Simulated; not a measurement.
# Rh(111) with 4 layers of random Rh-Al, 2x2: scattering by chemical disorder, part 2 of 2

Wanted: resistance against the alloy's length, first Rh(111) with 4 layers of random Rh-Al, 2x2.

unnamed code; plane-wave DFT, PBE, PAW files; ballistic transport by layer matching (Landauer), zero bias; PAW set soft_1.

So far. Step 3 (With 8 alloy layers): Over the solved energies the transmission per spin lies between 1.13 and 1.16, out of 6.96 channels of the lead on average (up to 7.08). The log calls the step of a lead's potential too much.

**4. With 12 alloy layers**

System of this step: Rh(111) with 12 layers of random Rh-Al, 2x2. The cell holds 72 atoms: 36 Rh and 36 Al. Cell: a = 5.378 Å, b = 5.378 Å, c = 39.523 Å, α = 90.0°, β = 90.0°, γ = 120.0°. It derives from Rh. Regions: lead, 24 atoms (24 Rh); scattering region, 48 atoms (36 Al and 12 Rh). The structure is stacked along c, and the current runs across the ab planes.

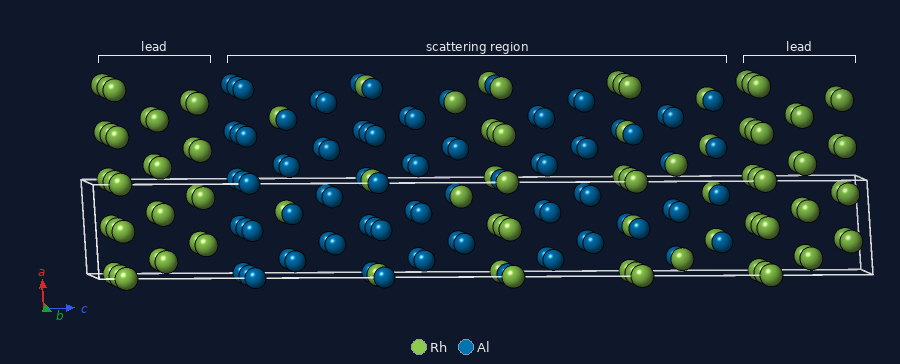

The cell of this step (rhodium green, aluminium blue). 2×1×1 cells are drawn. Some periodic images of atoms are drawn too.

input.yaml reads:

```yaml
crystal:
  lattice:
    - [5.3783955991, 0.0, 0.0]
    - [-2.6891977995, 4.6578272204, 0.0]
    - [0.0, 0.0, 39.5229745576]
  atoms:
    - { symbol: Rh, position: [0.0, 0.0, 0.0277777778] }
    - { symbol: Rh, position: [0.0, 0.5, 0.0277777778] }
    - { symbol: Rh, position: [0.5, 0.0, 0.0277777778] }
    - { symbol: Rh, position: [0.5, 0.5, 0.0277777778] }
    - { symbol: Rh, position: [0.1666666667, 0.3333333333, 0.0833333333] }
    - { symbol: Rh, position: [0.1666666667, 0.8333333333, 0.0833333333] }
    - { symbol: Rh, position: [0.6666666667, 0.3333333333, 0.0833333333] }
    - { symbol: Rh, position: [0.6666666667, 0.8333333333, 0.0833333333] }
    - { symbol: Rh, position: [0.3333333333, 0.1666666667, 0.1388888889] }
    - { symbol: Rh, position: [0.3333333333, 0.6666666667, 0.1388888889] }
    - { symbol: Rh, position: [0.8333333333, 0.1666666667, 0.1388888889] }
    - { symbol: Rh, position: [0.8333333333, 0.6666666667, 0.1388888889] }
    - { symbol: Al, position: [0.0, 0.0, 0.1944444444] }
    - { symbol: Al, position: [0.0, 0.5, 0.1944444444] }
    - { symbol: Al, position: [0.5, 0.0, 0.1944444444] }
    - { symbol: Al, position: [0.5, 0.5, 0.1944444444] }
    - { symbol: Al, position: [0.1666666667, 0.3333333333, 0.25] }
    - { symbol: Al, position: [0.1666666667, 0.8333333333, 0.25] }
    - { symbol: Rh, position: [0.6666666667, 0.3333333333, 0.25] }
    - { symbol: Al, position: [0.6666666667, 0.8333333333, 0.25] }
    - { symbol: Al, position: [0.3333333333, 0.1666666667, 0.3055555556] }
    - { symbol: Al, position: [0.3333333333, 0.6666666667, 0.3055555556] }
    - { symbol: Al, position: [0.8333333333, 0.1666666667, 0.3055555556] }
    - { symbol: Al, position: [0.8333333333, 0.6666666667, 0.3055555556] }
    - { symbol: Al, position: [0.0, 0.0, 0.3611111111] }
    - { symbol: Rh, position: [0.0, 0.5, 0.3611111111] }
    - { symbol: Al, position: [0.5, 0.0, 0.3611111111] }
    - { symbol: Al, position: [0.5, 0.5, 0.3611111111] }
    - { symbol: Al, position: [0.1666666667, 0.3333333333, 0.4166666667] }
    - { symbol: Al, position: [0.1666666667, 0.8333333333, 0.4166666667] }
    - { symbol: Al, position: [0.6666666667, 0.3333333333, 0.4166666667] }
    - { symbol: Al, position: [0.6666666667, 0.8333333333, 0.4166666667] }
    - { symbol: Al, position: [0.3333333333, 0.1666666667, 0.4722222222] }
    - { symbol: Al, position: [0.3333333333, 0.6666666667, 0.4722222222] }
    - { symbol: Al, position: [0.8333333333, 0.1666666667, 0.4722222222] }
    - { symbol: Rh, position: [0.8333333333, 0.6666666667, 0.4722222222] }
    - { symbol: Rh, position: [0.0, 0.0, 0.5277777778] }
    - { symbol: Al, position: [0.0, 0.5, 0.5277777778] }
    - { symbol: Rh, position: [0.5, 0.0, 0.5277777778] }
    - { symbol: Rh, position: [0.5, 0.5, 0.5277777778] }
    - { symbol: Al, position: [0.1666666667, 0.3333333333, 0.5833333333] }
    - { symbol: Al, position: [0.1666666667, 0.8333333333, 0.5833333333] }
    - { symbol: Al, position: [0.6666666667, 0.3333333333, 0.5833333333] }
    - { symbol: Al, position: [0.6666666667, 0.8333333333, 0.5833333333] }
    - { symbol: Al, position: [0.3333333333, 0.1666666667, 0.6388888889] }
    - { symbol: Al, position: [0.3333333333, 0.6666666667, 0.6388888889] }
    - { symbol: Al, position: [0.8333333333, 0.1666666667, 0.6388888889] }
    - { symbol: Al, position: [0.8333333333, 0.6666666667, 0.6388888889] }
    - { symbol: Rh, position: [0.0, 0.0, 0.6944444444] }
    - { symbol: Rh, position: [0.0, 0.5, 0.6944444444] }
    - { symbol: Al, position: [0.5, 0.0, 0.6944444444] }
    - { symbol: Rh, position: [0.5, 0.5, 0.6944444444] }
    - { symbol: Al, position: [0.1666666667, 0.3333333333, 0.75] }
    - { symbol: Rh, position: [0.1666666667, 0.8333333333, 0.75] }
    - { symbol: Al, position: [0.6666666667, 0.3333333333, 0.75] }
    - { symbol: Al, position: [0.6666666667, 0.8333333333, 0.75] }
    - { symbol: Rh, position: [0.3333333333, 0.1666666667, 0.8055555556] }
    - { symbol: Al, position: [0.3333333333, 0.6666666667, 0.8055555556] }
    - { symbol: Rh, position: [0.8333333333, 0.1666666667, 0.8055555556] }
    - { symbol: Al, position: [0.8333333333, 0.6666666667, 0.8055555556] }
    - { symbol: Rh, position: [0.0, 0.0, 0.8611111111] }
    - { symbol: Rh, position: [0.0, 0.5, 0.8611111111] }
    - { symbol: Rh, position: [0.5, 0.0, 0.8611111111] }
    - { symbol: Rh, position: [0.5, 0.5, 0.8611111111] }
    - { symbol: Rh, position: [0.1666666667, 0.3333333333, 0.9166666667] }
    - { symbol: Rh, position: [0.1666666667, 0.8333333333, 0.9166666667] }
    - { symbol: Rh, position: [0.6666666667, 0.3333333333, 0.9166666667] }
    - { symbol: Rh, position: [0.6666666667, 0.8333333333, 0.9166666667] }
    - { symbol: Rh, position: [0.3333333333, 0.1666666667, 0.9722222222] }
    - { symbol: Rh, position: [0.3333333333, 0.6666666667, 0.9722222222] }
    - { symbol: Rh, position: [0.8333333333, 0.1666666667, 0.9722222222] }
    - { symbol: Rh, position: [0.8333333333, 0.6666666667, 0.9722222222] }
kpoints:
  mp_grid: { grid: [5, 5, 1] }
hamiltonian:
  xc: pbe
  pseudopotentials: { kind: paw, paw: { folder: soft_1 } }
scf:
  occupations: { method: fermi_dirac, width: 0.1 }
output:
  transmission:
    leads: [[0, 4]]
    kmesh: [10, 10]
    e_range: [-0.05, 0.05]
    de: 0.05
  write_potential: true
  write_density: true
  volumetric_format: npy
```

On the command line:

```console
dft run input.yaml --threads 4 --pin off --max-ram 15360MiB --backend cpu --events-out ev --progress --plain --runs-dir out
```

Numbers of over 12 decimals in the logs are rounded to 6 here.

The log of the run:

```text
[...]
Crystal: 72 atoms, lattice volume = 990.115 Å³
Basis set: ecut = 420 eV, 19231 PW (Γ)
Bands: 432, of which v1, the nominal top of the filled ones, is band 360 counted from 1 (359 counted from 0)
Symmetry: 1 space group operations
[...]
k-points: 13 of 25 (time reversal used)
[...]
SCF iter   1: F=—  HF=-249930.485443 eV  |F-HF|=—  |Δ(HF+E_count)|=         —  Δρ=1.43e-1  dr2=4.83e3  ethr=3.10e-3  ⟨swp⟩=6.0  Hψ=21264  notcnv=0  defer=6
[...]
SCF iter  12: F=-249875.278096 eV  HF=-249875.278096 eV  |F-HF|=7.57e-9  |Δ(HF+E_count)|=   5.53e-9  Δρ=4.05e-7  dr2=7.80e-9  ethr=1.39e-11  ⟨swp⟩=9.5  Hψ=16596  notcnv=0
SCF 1 converged in 12 iterations: F = -249875.278096 eV  dr2 = 7.80e-9
[...]
transmission: 333 of 3328 steps passed
transmission: 668 of 3328 steps passed
[...]
transmission: 3328 of 3328 steps passed
SCF converged after 12 iterations
Free energy (F): -249875.278096 eV
[...]
Internal energy: -249873.676704 eV  (E = F + TS)
E sigma→0 (E₀):  -249874.477400 eV
Entropy (-TS):   -1.601392 eV (-22.242 meV/atom)
Fermi energy:    16.052381 eV
[...]
--- Band table (eV; the first three rows and the last of 13) ---
  k-point 0: bands = [... 356 lower, 16.1763, 16.3053, 16.3577, 16.4228, 16.4366, 16.4483, 16.4525, 16.4839, ... 68 higher]
  k-point 1: bands = [... 356 lower, 16.0926, 16.1622, 16.1646, 16.1758, 16.2258, 16.2273, 16.2386, 16.2724, ... 68 higher]
  k-point 2: bands = [... 356 lower, 15.7477, 15.8030, 15.8655, 15.9017, 15.9456, 15.9607, 16.0144, 16.0546, ... 68 higher]
  k-point 12: bands = [... 356 lower, 15.9569, 16.0012, 16.0598, 16.0949, 16.1404, 16.1606, 16.1734, 16.2079, ... 68 higher]
--- Transmission ---
  basis      : 211 plane waves across, 64 finite elements along
  points     : 52, standing for a mesh of 10 x 10
[...]
channels       : 7.080000e0 a spin
[...]
junction   : crystal 0 to crystal 0, 0.70 to 38.03 Å
    transmission   : 1.143659e0 a spin
[...]
```

It took 16 min on 4 threads of Arm Neoverse V1, shared host; peak memory 8.8 GiB.

Numbers from this step:

```yaml
free_energy: -249875.2781 eV
energy_at_zero_smearing: -249874.4774 eV
fermi_energy: 16.05 eV
transmission_per_spin_nearest_the_fermi_level: 1.144
step_of_the_lead_s_potential: 48.7 meV
```

Per spin. Transmission, zone mean against energy, zero at the Fermi level:

```csv
energy (eV),"transmission, zone mean"
-0.0500,1.11
0.0000,1.14
0.0500,1.11
```

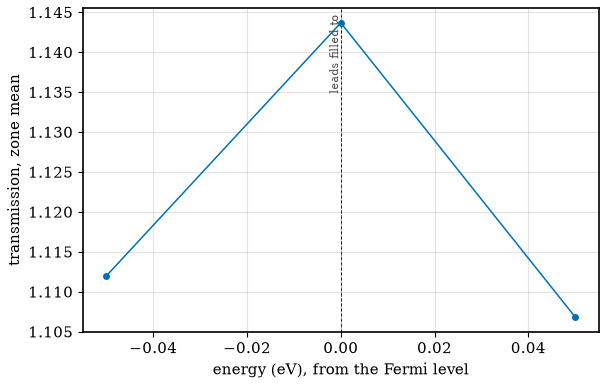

Transmission, zone mean against energy.

Over the solved energies the transmission per spin lies between 1.11 and 1.14, out of 6.96 channels of the lead on average (up to 7.08). The log calls the step of a lead's potential too much.

**5. Resistance against length**

This step: plane-wave DFT, PBE, PAW files; ballistic transport by layer matching (Landauer), zero bias; residual resistivity from the slope of the area resistance, atoms on the host's lattice; PAW set soft_1.

Numbers from this step:

```yaml
resistivity: 22.79 µΩ cm
intercept: 1.863 fΩ m²
scatter_about_the_fit: 0.06144 fΩ m²
```

Resistance, by row:

```csv
run,length (Å),T,channels N,RA (fΩ m²)
n4,8.783,1.304,7.033,2.02
n8,17.57,1.149,6.96,2.35
n12,26.35,1.121,6.96,2.42
```

The area resistance by length of the alloy:

```csv
length of the alloy (Å),area resistance (fΩ m²)
8.78,2.02
17.57,2.35
26.35,2.42
```

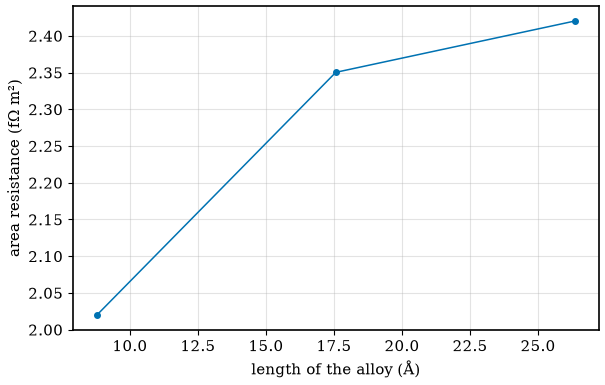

Area resistance, plotted against length of the alloy.

The area resistance goes from 2.0 to 2.4 fΩ m² between 8.8 and 26.3 Å, a slope of 23 µΩ cm.

By hand from the end points: (2.420 − 2.020) fΩ m² / (26.35 − 8.78) Å = 23 µΩ cm, since 1 fΩ m² per Å is 1000 µΩ cm.

**6. Results**

| Property | Result |
| --- | --- |
| resistivity from the slope | 22.8 µΩ cm |
| area resistance over 8.78 Å | 2.02 fΩ m² |
| area resistance over 17.6 Å | 2.35 fΩ m² |
| area resistance over 26.3 Å | 2.42 fΩ m² |

What this shows: The slope gives 23 µΩ cm. The points scatter by 0.061 fΩ m² about the line, with one random draw a length in a 2x2 cell, so the slope is a rough value. The lead's own channel count moves between the runs (7.03, 6.96 and 6.96), which shifts RA and the slope too. Read with a model of isotropic scattering on a spherical Fermi surface and the lead's 2.2×10¹⁵ S/m², this slope means a mean free path near 15 Å (a rough figure, since the alloy's own channel count differs); over these lengths the model's slope is within 3 % of its bulk resistivity. The atoms sit on the host's lattice, so scattering by size misfit is left out. A lead's potential steps by up to 54 meV from period to period, which the log calls too much, so longer leads could move the result.

[Logs are printed without paths, hosts, clocks, repeated set-up lines and the standing remarks that a program may print on its own settings, such as how far it seeks lower states.]

[Hosts, paths, dates, database ids (printed as entryN), source tags and the programs' standing remarks are cut or masked in the printed files.]
